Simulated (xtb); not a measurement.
## CH8AsSSi2: frequency calculation (part 1 of 2)

The run: frequency calculation of CH8AsSSi2, multiplicity 2. Method and program: GFN2-xTB (xtb 6.7.1).

The geometry was optimised with GFN2-xTB.

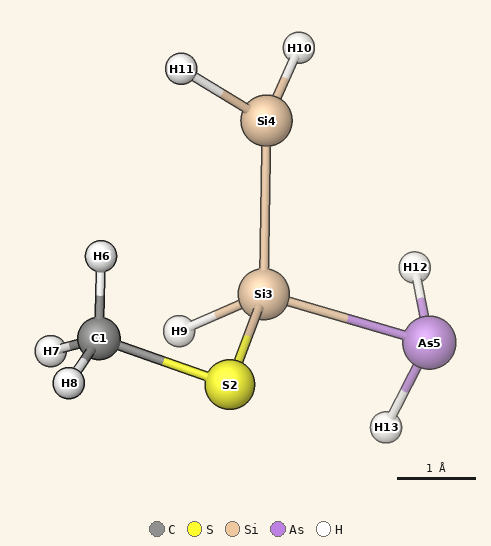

**Figure 1.** The structure as given in the input (ball-and-stick view, seen at a tilt; atoms are numbered from 1 in the order of the input). Bond lengths as drawn: As–H 1.50 to 1.51 Å, As–Si 2.34 Å, C–H 1.09 Å, C–S 1.81 Å, H–Si 1.47 to 1.49 Å, Si–Si 2.30 Å and S–Si 2.17 Å.

## Input file (geom.xyz)
```
13

C     -1.98268700    -0.71454800     1.21076000
S     -1.81723500     0.39686200    -0.20712200
Si     0.34769600     0.56687300    -0.25369300
Si     1.22852800    -1.49763200    -0.75443200
As     0.91576800     2.06773200    -1.95875700
H     -1.55048500    -1.68128100     0.96918400
H     -1.48606800    -0.28359300     2.07531700
H     -3.04404500    -0.82190600     1.40978600
H      0.59924700     1.12479800     1.10099000
H      2.67987000    -1.55212000    -0.96589500
H      0.88435200    -2.72120100    -0.01764100
H      2.36186500     1.87154000    -1.57576800
H      0.86317400     3.24447700    -1.03272000
```

## File .CHRG
```
0
```

## File .UHF
```
1
```

## File xtb.inp
```
$symmetry
   desy=0.001
$end
```

Run as:
```bash
xtb geom.xyz -I xtb.inp --gfn 2 --hess | tee run.log
```

## The program's output
```
* xtb version 6.7.1
   ID    Z sym.   atoms
    1    6 C      1
    2   16 S      2
    3   14 Si     3, 4
    4   33 As     5
    5    1 H      6-13

           -------------------------------------------------
          |                Calculation Setup                |
           -------------------------------------------------

          program call               : xtb geom.xyz -I xtb.inp --gfn 2 --hess
          coordinate file            : geom.xyz
          omp threads                :                     1

           -------------------------------------------------
          |                 G F N 2 - x T B                 |
           -------------------------------------------------

      * Hamiltonian:
        H0-scaling (s, p, d)           1.850000    2.230000    2.230000
        zeta-weighting                 0.500000
      * Dispersion:
        s8                             2.700000
        a1                             0.520000
        a2                             5.000000
        s9                             5.000000
      * Repulsion:
        kExp                           1.500000    1.000000
        rExp                           1.000000
      * Coulomb:
        alpha                          2.000000
        third order                    shell-resolved
        anisotropic                    true
        a3                             3.000000
        a5                             4.000000
        cn-shift                       1.200000
        cn-exp                         4.000000
        max-rad                        5.000000

          ...................................................
          :                      SETUP                      :
          :.................................................:
          :  # basis functions                  52          :
          :  # atomic orbitals                  48          :
          :  # shells                           22          :
          :  # electrons                        31          :
          :  max. iterations                   250          :
          :  Hamiltonian                  GFN2-xTB          :
          :  restarted?                      false          :
          :  GBSA solvation                  false          :
          :  PC potential                    false          :
          :  electronic temp.          300.0000000     K    :
          :  accuracy                    1.0000000          :
          :  -> integral cutoff          0.2500000E+02      :
          :  -> integral neglect         0.1000000E-07      :
          :  -> SCF convergence          0.1000000E-05 Eh   :
          :  -> wf. convergence          0.1000000E-03 e    :
          :  Broyden damping             0.4000000          :
          :  net charge                          0          :
          :  unpaired electrons                  1          :
          ...................................................

 iter      E             dE          RMSdq      gap      omega  full diag
   1    -15.1971279 -0.151971E+02  0.105E+01    1.78       0.0  T
   2    -15.2748618 -0.777339E-01  0.591E+00    1.95       1.0  T
   3    -15.3210172 -0.461554E-01  0.451E+00    2.37       1.0  T
   4    -15.3407773 -0.197601E-01  0.269E+00    1.98       1.0  T
   5    -15.3630697 -0.222923E-01  0.131E+00    2.21       1.0  T
   6    -15.3629237  0.145915E-03  0.639E-01    2.22       1.0  T
   7    -15.3637301 -0.806311E-03  0.267E-01    2.28       1.0  T
   8    -15.3638414 -0.111361E-03  0.167E-01    2.27       1.0  T
   9    -15.3638498 -0.842844E-05  0.625E-02    2.27       1.0  T
  10    -15.3638539 -0.402628E-05  0.199E-02    2.27       1.4  T
  11    -15.3638541 -0.244852E-06  0.123E-02    2.27       2.3  T
  12    -15.3638542 -0.540563E-07  0.704E-03    2.27       3.9  T
  13    -15.3638542  0.422194E-08  0.326E-03    2.27       8.5  T
  14    -15.3638542 -0.303363E-07  0.136E-03    2.27      20.3  T
  15    -15.3638542 -0.163250E-08  0.419E-04    2.27      66.2  T
  16    -15.3638542 -0.160185E-09  0.219E-04    2.27     126.6  T

   *** convergence criteria satisfied after 16 iterations ***

         #    Occupation            Energy/Eh            Energy/eV
      -------------------------------------------------------------
         1        2.0000           -0.7657050             -20.8359
       ...           ...                  ...                  ...
        10        2.0000           -0.4386509             -11.9363
        11        2.0000           -0.4342383             -11.8162
        12        2.0000           -0.4114726             -11.1967
        13        2.0000           -0.3888717             -10.5817
        14        2.0000           -0.3702896             -10.0761
        15        2.0000           -0.3555291              -9.6744
        16        1.0000           -0.3035735              -8.2607 (HOMO)
        17                         -0.2200819              -5.9887 (LUMO)
        18                         -0.2037987              -5.5456
        19                         -0.1959166              -5.3312
        20                         -0.1790222              -4.8714
        21                         -0.1735011              -4.7212
       ...                                ...                  ...
        48                          1.2885340              35.0628
      -------------------------------------------------------------
                  HL-Gap            0.0834916 Eh            2.2719 eV
             Fermi-level           -0.2956895 Eh           -8.0461 eV

 SCC (total)                   0 d,  0 h,  0 min,  0.015 sec
 SCC setup                      ...        0 min,  0.000 sec (  0.685%)
 Dispersion                     ...        0 min,  0.000 sec (  0.411%)
 classical contributions        ...        0 min,  0.000 sec (  0.136%)
 integral evaluation            ...        0 min,  0.002 sec ( 14.787%)
 iterations                     ...        0 min,  0.008 sec ( 54.969%)
 molecular gradient             ...        0 min,  0.004 sec ( 27.737%)
 printout                       ...        0 min,  0.000 sec (  1.211%)

         :::::::::::::::::::::::::::::::::::::::::::::::::::::
         ::                     SUMMARY                     ::
         :::::::::::::::::::::::::::::::::::::::::::::::::::::
         :: total energy             -15.248940260858 Eh    ::
         :: gradient norm              0.000137719899 Eh/a0 ::
         :: HOMO-LUMO gap              2.271921546650 eV    ::
         ::.................................................::
         :: SCC energy               -15.363822302789 Eh    ::
         :: -> isotropic ES            0.026287661274 Eh    ::
         :: -> anisotropic ES         -0.005400434661 Eh    ::
         :: -> anisotropic XC         -0.003621549481 Eh    ::
         :: -> dispersion             -0.012123899163 Eh    ::
         :: repulsion energy           0.114882041931 Eh    ::
         :: add. restraining           0.000000000000 Eh    ::
         :: total charge              -0.000000000000 e     ::
         :::::::::::::::::::::::::::::::::::::::::::::::::::::

           -------------------------------------------------
          |                Numerical Hessian                |
           -------------------------------------------------
step length          :   0.00500
SCC accuracy         :   0.30000
Hessian scale factor :   1.00000
frozen atoms in %    :   0.00000    0
RMS gradient         :   0.00014
estimated CPU  time      0.02 min

writing file <hessian>.

 projected vibrational frequencies (cm⁻¹)
eigval :       -0.00    -0.00    -0.00     0.00     0.00     0.00
eigval :       47.83    76.00    88.04    91.66   113.05   122.85
eigval :      149.88   178.71   329.56   355.41   374.56   465.23
eigval :      503.43   532.27   636.97   658.21   696.67   736.00
eigval :      789.23   951.30   960.28  1019.19  1328.45  1458.92
eigval :     1464.76  1871.97  1929.96  1997.53  2188.71  2205.95
eigval :     3020.11  3022.23  3052.94
           -------------------------------------------------
          |                Property Printout                |
           -------------------------------------------------

    * Orbital Energies and Occupations

         #    Occupation            Energy/Eh            Energy/eV
      -------------------------------------------------------------
         1        2.0000           -0.7657046             -20.8359
       ...           ...                  ...                  ...
         4        2.0000           -0.6025829             -16.3971
         5        2.0000           -0.5788637             -15.7517
         6        2.0000           -0.5014687             -13.6457
         7        2.0000           -0.4972125             -13.5298
         8        2.0000           -0.4679741             -12.7342
         9        2.0000           -0.4457476             -12.1294
        10        2.0000           -0.4386505             -11.9363
        11        2.0000           -0.4342382             -11.8162
        12        2.0000           -0.4114725             -11.1967
        13        2.0000           -0.3888715             -10.5817
        14        2.0000           -0.3702897             -10.0761
        15        2.0000           -0.3555287              -9.6744
        16        1.0000           -0.3035727              -8.2606 (HOMO)
        17                         -0.2200817              -5.9887 (LUMO)
        18                         -0.2037986              -5.5456
        19                         -0.1959163              -5.3312
        20                         -0.1790219              -4.8714
        21                         -0.1735010              -4.7212
        22                         -0.1670836              -4.5466
        23                         -0.1587893              -4.3209
        24                         -0.1310804              -3.5669
        25                         -0.1015071              -2.7621
        26                         -0.0912546              -2.4832
        27                         -0.0657948              -1.7904
       ...                                ...                  ...
        48                          1.2885340              35.0628
      -------------------------------------------------------------
                  HL-Gap            0.0834911 Eh            2.2719 eV
             Fermi-level           -0.2956890 Eh           -8.0461 eV

     #   Z          covCN         q      C6AA      α(0)
     1   6 C        3.747    -0.032    21.207     6.569
     2  16 S        1.846    -0.435   160.383    21.315
     3  14 Si       3.655     0.389   100.246    19.193
     4  14 Si       2.781     0.298   183.597    29.750
     5  33 As       2.869     0.022   213.633    26.787
     6   1 H        0.925     0.027     2.625     2.534
     7   1 H        0.925     0.028     2.621     2.532
     8   1 H        0.925     0.052     2.300     2.371
     9   1 H        0.911    -0.069     4.599     3.355
    10   1 H        0.917    -0.084     5.022     3.505
    11   1 H        0.917    -0.071     4.655     3.375
    12   1 H        0.971    -0.084     5.022     3.502
    13   1 H        0.972    -0.041     3.871     3.075

 Mol. C6AA /au·bohr⁶  :       4965.658692
 Mol. C8AA /au·bohr⁸  :     241884.301630
 Mol. α(0) /au        :        127.862849

Wiberg/Mayer (AO) data.
largest (>0.10) Wiberg bond orders for each atom

 ---------------------------------------------------------------------------
     #   Z sym  total        # sym  WBO       # sym  WBO       # sym  WBO
```

Run time: the xtb run behind this (13 atoms in its input) took 0.93 s of wall time on one thread of Intel Xeon at 2.7 GHz. The host was shared, so the time is rough.
